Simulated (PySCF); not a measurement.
# C$_{3}$H$_{7}$FOSi (SMILES O=C([SiH3])CCF): what the fields show

```xyz
13

O     0.7259   -1.2835    1.6997
C     0.5344   -0.6795    0.6699
Si    1.7744    0.6680    0.0688
C    -0.7035   -0.9511   -0.1697
C    -1.5822    0.2893   -0.2469
F    -0.9397    1.2917   -0.9349
H     1.3299    1.9384    0.6340
H     3.0761    0.2755    0.6001
H     1.7632    0.6767   -1.3911
H    -1.2811   -1.7686    0.2666
H    -0.3830   -1.2256   -1.1768
H    -2.5128    0.0854   -0.7866
H    -1.8059    0.6838    0.7493
```

Geometry: GFN2-xTB.

All numbers below come from PBE0/def2-SVPD, SCF density, gas phase (PySCF).

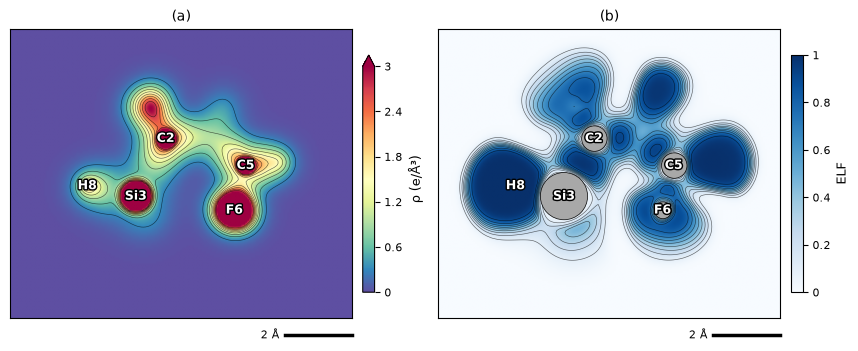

Figure 1. (a) electron density; (b) electron localisation function on the plane of atoms C2, Si3 and H8. Grey discs cover the atomic cores in the ELF map.

> What do the fields say about this system?

- The plane passes through C, Si, F and H nuclei.
- C–F (1.38 Å): the density is about 2.1 e/Å³ at the midpoint, with its minimum of 1.6 e/Å³ about 0.5 Å from C; the ELF peaks at about 0.85 between the atoms; a shared but strongly polarised pair.
- C–Si (1.93 Å): ρ at the midpoint is about 0.92 e/Å³; the ELF peaks at about 1 between the atoms; localised, covalent bonding.
- Si–H (1.46 Å): ρ is about 0.8 e/Å³ halfway; the ELF climbs to about 1 towards the hydrogen, as it does in any bond to H.
- The ELF also peaks beside F6 and O1, away from the bonds: lone-pair regions.

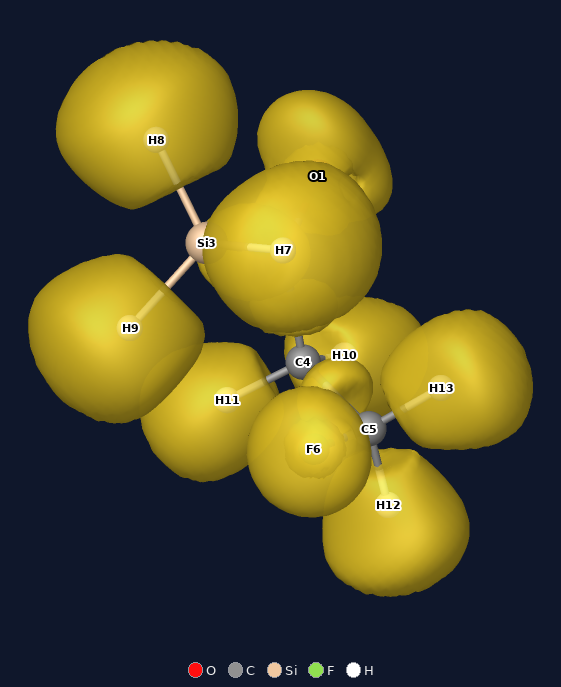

Figure 2. Isosurface of the ELF at 0.75 (yellow), seen at an oblique angle. Core shells and regions of very low density are left out.

> Describe the localisation domains.

The surface consists of two regions between bonded C–C atoms (shared pairs), one region between bonded C–Si atoms (shared pairs), seven regions around hydrogen nuclei, one region on F in which the atom's valence shell and bonds are merged and one region on O in which the atom's valence shell and bonds are merged. Profiles from the grid: C–O (1.21 Å): the ELF peaks at about 0.85 between the atoms; a multiple bond.

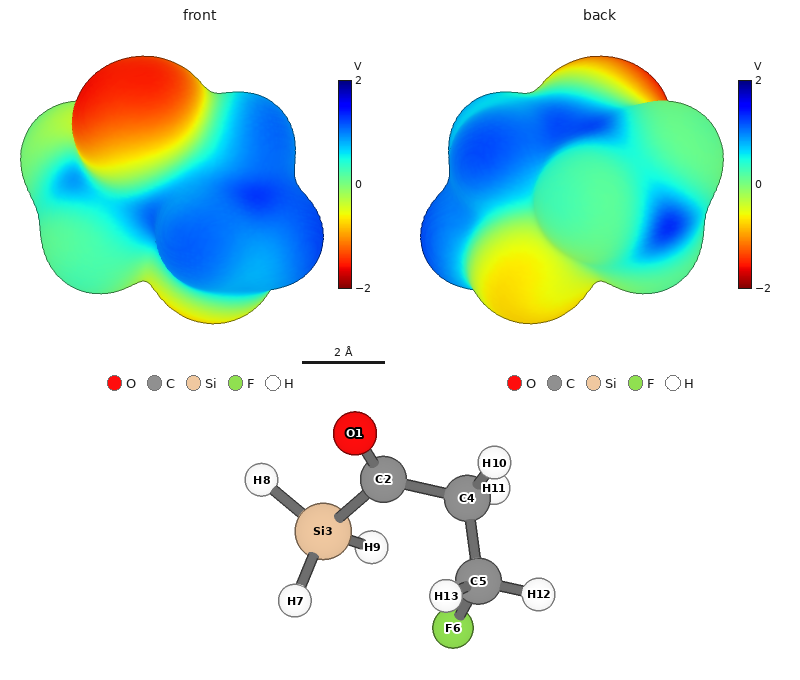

Figure 3. The molecular electrostatic potential painted on the density surface at 0.002 e/bohr³, seen from the front and from behind; the colour scale runs from red (negative) to blue (positive). The bare structure is drawn below in the same view.

> Describe the electrostatic potential map.

The most negative region (about −1.6 V, or −37 kcal/mol for a unit charge) lies over O1, the most positive (about +1.3 V, or +30 kcal/mol for a unit charge) over Si3, C5, H11 and H12. O1 is a likely acceptor of a hydrogen bond.

> How polar is the molecule by this calculation?

Its dipole moment is 2.22 D.

Cost: the TDDFT PBE0/def2-SVPD run behind this (13 atoms in its input) needed 69 s of wall time on one thread of Intel Xeon at 2.5 GHz, with a peak memory of 0.73 GiB. The host was shared, so the time is rough.
